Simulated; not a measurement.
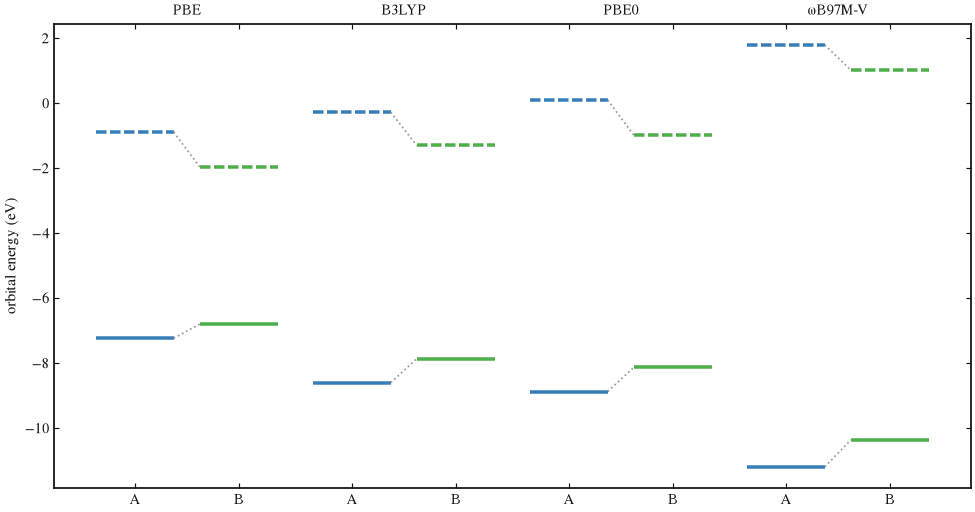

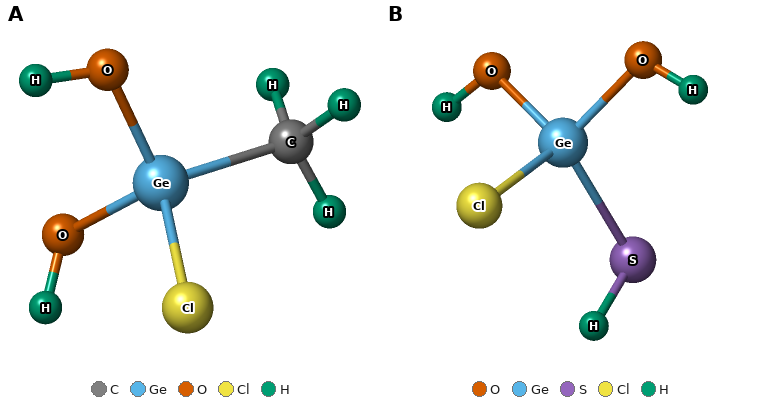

One change: A, CH₅ClGeO₂ (SMILES [CH3][Ge]([OH])([OH])[Cl]), becomes B, GeH₃SO₂Cl (SMILES [OH][Ge]([OH])([SH])[Cl]). CH₃ on Ge is replaced by SH. HOMO (solid) and LUMO (dashed) computed in def2-TZVPP at PBE0-D4/def2-TZVP geometries, both minima by their frequencies, gas phase. Empty levels above zero depend strongly on the basis.

### What does the change do to HOMO and LUMO?

PBE: the HOMO rises by 0.43 eV, the LUMO falls by 1.07 eV, and the separation goes from 6.34 to 4.84 eV. B3LYP: the HOMO rises by 0.74 eV, the LUMO falls by 1.03 eV, and the separation goes from 8.32 to 6.56 eV. PBE0: the HOMO rises by 0.74 eV, the LUMO falls by 1.08 eV, and the separation goes from 8.97 to 7.15 eV. ωB97M-V: the HOMO rises by 0.83 eV, the LUMO falls by 0.78 eV, and the separation goes from 12.98 to 11.38 eV.

### Do the functionals agree on the effect?

They agree on the direction for both levels; the HOMO shift lies between 0.43 and 0.83 eV and the LUMO shift between −1.08 and −0.78 eV, while the separations themselves differ by up to 6.6 eV between functionals.
